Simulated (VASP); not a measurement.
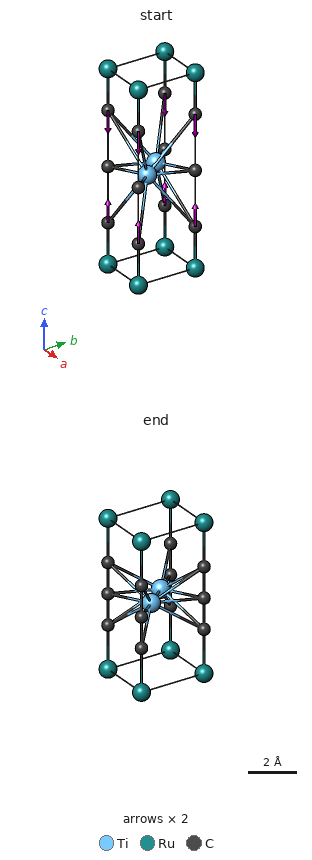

The structure of crystalline Ti2RuC3 (a generated structure, set up in P6/mmm) before (top) and after (bottom) a relaxation, at one scale. The purple arrows give the displacements (the part carried along by the change of the cell is left out), magnified 2 times.

A ball-and-stick model of the cell of the calculation, seen slightly off an axis.

The run lets cell and atoms move.

The calculation used Kohn-Sham DFT of a periodic cell, PBE, VASP PAW PBE potentials, recommended (VASP).

Input
```
  ALGO = Fast
  EDIFF = 1E-4
  EDIFFG = -0.08
  ENCUT = 520
  GGA = PE
  IBRION = 2
  ISIF = 3
  ISMEAR = 0
  LASPH = T
  LCHARG = F
  LREAL = F
  LWAVE = F
  NELM = 60
  NSW = 24
  PREC = Normal
  SIGMA = 0.15
```

Launched with:
```bash
cat potpaw_PBE.64/Ti_sv/POTCAR potpaw_PBE.64/Ru_pv/POTCAR potpaw_PBE.64/C/POTCAR > POTCAR
mpirun -np 1 vasp_std > vasp.out
```

Q: Summarise the run.

A: The relaxation stopped without meeting its thresholds, so the last structure isn't shown to be converged. The largest moves relative to the cell, 0.52 Å, are those of C atoms. Ru and Ti stay in place. The drawn cell changes as follows: a = b 3.692 → 4.063 Å (+10.0 %), c 8.420 → 6.501 Å (−22.8 %); the volume changes by −6.5 %. Some distances before and after: C–C 2.422 → 1.347 Å, C–Ti 3.226 → 2.705 Å, C–Ti 2.132 → 2.346 Å, Ti–Ti 2.132 → 2.346 Å. New near contacts form: C–C (2.42 → 1.35 Å). The space group stays P6/mmm (No. 191). After 23 geometry steps the energy has fallen by 1119 meV per atom. Largest force component: 2.6 eV/Å at the start, 0.084 eV/Å at the end. Pressure: 5.53 GPa at the start and −0.42 GPa at the end.

Limits of the set-up: without a dispersion correction the spacing of layers or molecules that only dispersion holds together is unreliable.

Timing: the PBE cell relaxation behind this (6 atoms in its input) lasted 5.1 min of wall time on one MPI rank of Intel Xeon 6975P-C (Granite Rapids). The host was shared, so the time is rough.
